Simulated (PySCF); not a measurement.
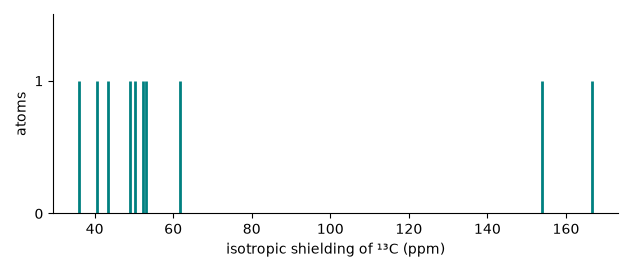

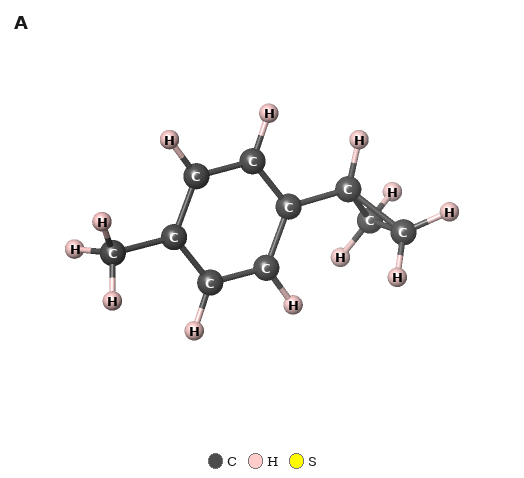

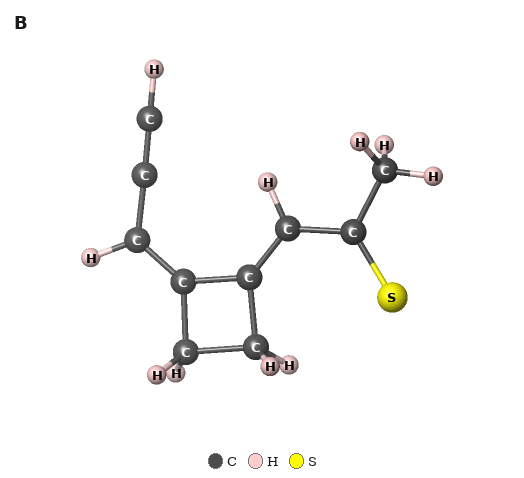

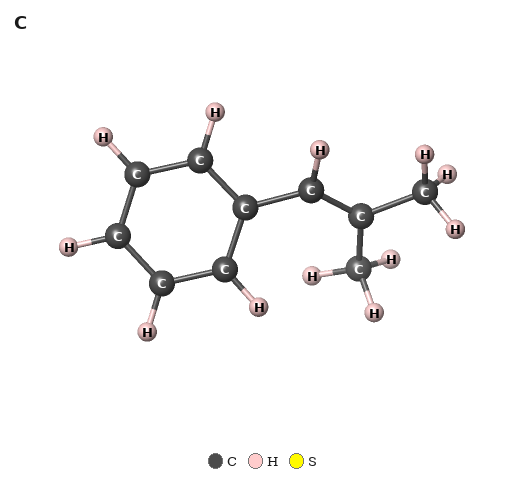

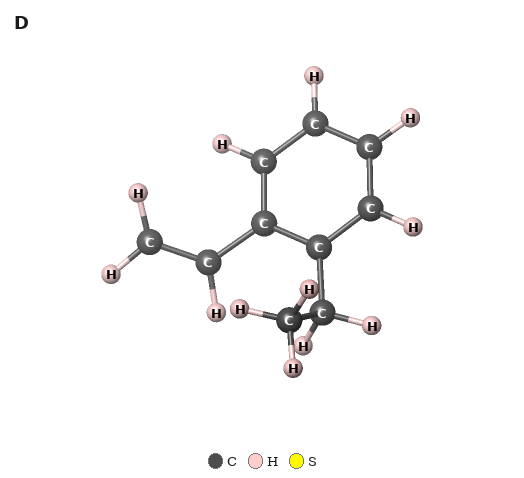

The sticks are computed shieldings of one of the molecules, for one fixed geometry (PBE0-D3(BJ)/def2-SVP) with near-equal lines merged to their mean. Low shielding means a high chemical shift. Method: GIAO PBE0/pcSseg-1 NMR shielding, non-relativistic, IEF-PCM chloroform (PySCF 2.14.0).

**Which molecule gives this pattern?**

D, `C=Cc1ccccc1CC`. Its 10 C atoms give lines at 36.0, 40.6, 43.4, 49.0, 50.3, 52.3, 53.2, 61.8, 154.0, 166.7 ppm.

Run times: 4 timed runs behind this (PBE0/pcSseg-1 NMR shielding; inputs of 21 to 22 atoms) needed 71 s to 2.3 min of wall time each, on one thread (processor not recorded).
